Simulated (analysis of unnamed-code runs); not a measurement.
# Configuration-coordinate diagram: Mg_Al in AlN

Mg on an Al site (Mg_Al) in AlN (P6₃mc), in a supercell of 96 atoms, r²SCAN. The upper curve is the defect before it captures an electron that waits at the conduction-band edge, the lower one after the capture. Points are runs on the straight line between the two relaxed structures, lines harmonic fits. The two panels have one scale, with a break between them.

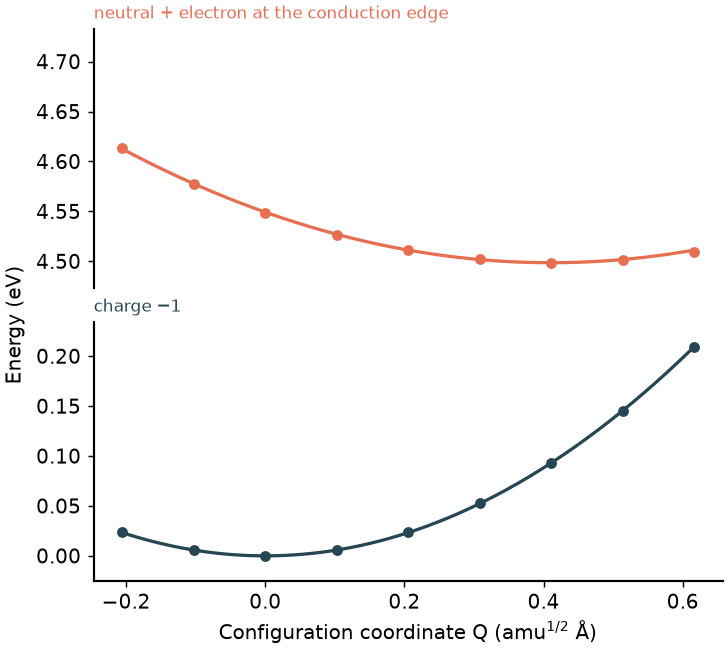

The two minima lie 0.41 amu¹ᐟ² Å apart, and the upper one is 4.50 eV higher. That 4.50 eV is the energy set free when the electron is captured. The curves stay far apart near the minima, so no thermal barrier can be read off; the rate hangs on how far the vibrational states of the two overlap. The curvatures amount to vibrations of 68 meV below and 50 meV above; with the relaxation energies of 0.09 and 0.05 eV this gives Huang–Rhys factors of 1.4 and 1.0. One effective coordinate stands for all vibrations here.

Values given without a source come from calculations.

Measured cost of this study's runs, whether or not they are used above, all on 4 threads of Intel Xeon Gold 6455B (Sapphire Rapids), shared host:

| run | level | formula | atoms | charge | k-mesh | cutoff | runs | wall time |
| --- | --- | --- | --- | --- | --- | --- | --- | --- |
| relaxation of atoms | r2SCAN, spin-polarised | MgAl47N48 | 96 | 0 | 1×1×1 | 500 eV | 1 | 1.7 min |
| relaxation of atoms | r2SCAN | MgAl47N48 | 96 | -1 | 1×1×1 | 500 eV | 1 | 30 s |
| write-host-input (post-processing) | r2SCAN | AlN | 4 | 0 | – | – | 2 | 0.27 to 0.32 s each |
| relaxation of atoms | r2SCAN | AlN | 24 | 0 | 2×2×1 | 500 eV | 1 | 1.9 s |
| SCF and fields at the nuclei, from a saved state | r2SCAN, spin-polarised | MgAl47N48 | 96 | 0 | 1×1×1 | 500 eV | 1 | 21 s |
| SCF, from a saved state | r2SCAN | MgAl47N48 | 96 | -1 | 1×1×1 | 500 eV | 10 | 6.3 to 8.3 s each |
| SCF, from a saved state | r2SCAN, spin-polarised | MgAl47N48 | 96 | 0 | 1×1×1 | 500 eV | 10 | 13 to 22 s each |
| SCF | r2SCAN | AlN | 24 | 0 | 2×2×1 | 500 eV | 1 | 0.98 s |
| SCF and bands | r2SCAN | AlN | 4 | 0 | 10×10×6 | 500 eV | 1 | 1.3 s |
| place-levels (post-processing) | r2SCAN | MgAl47N48 | 96 | 0 | – | – | 1 | 0.19 s |

Each time is that of one step. Some steps read the files of earlier runs, which need not all be listed here.
